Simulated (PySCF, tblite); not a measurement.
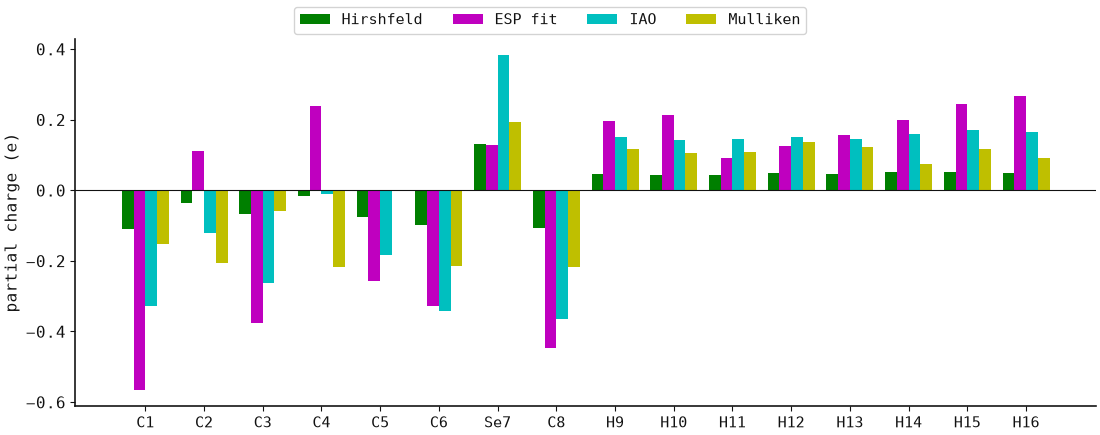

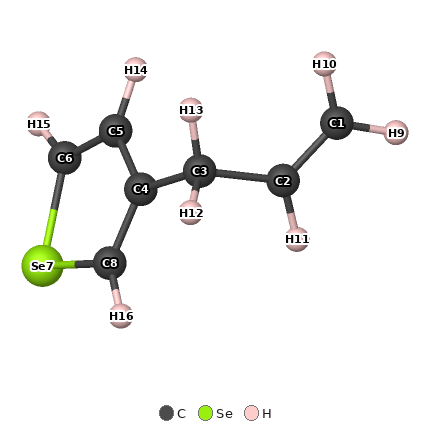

Atomic charges of C₇H₈Se, SMILES C=CCc1cc[se]c1 by 4 schemes, PBE0/pcSseg-1 with PySCF 2.14.0, at a GFN2-xTB geometry (a minimum by its frequencies).

> On which atom do the schemes disagree most?

On C1 and C4 alike; for C4: Hirshfeld −0.02, ESP fit 0.24, IAO −0.01, Mulliken −0.22 e.

> Which scheme gives the smallest charges overall?

Hirshfeld: mean absolute charge Hirshfeld 0.06, Mulliken 0.13, IAO 0.20, ESP fit 0.25 e.

Note: the tight-binding geometry is rougher than a DFT one and adds to the error; one conformer of a flexible molecule.

Time and hardware: one of the runs behind this, the PBE0/pcSseg-1 NMR shielding run (16 atoms in its input), took 25 s (wall time) on one thread (processor not recorded).
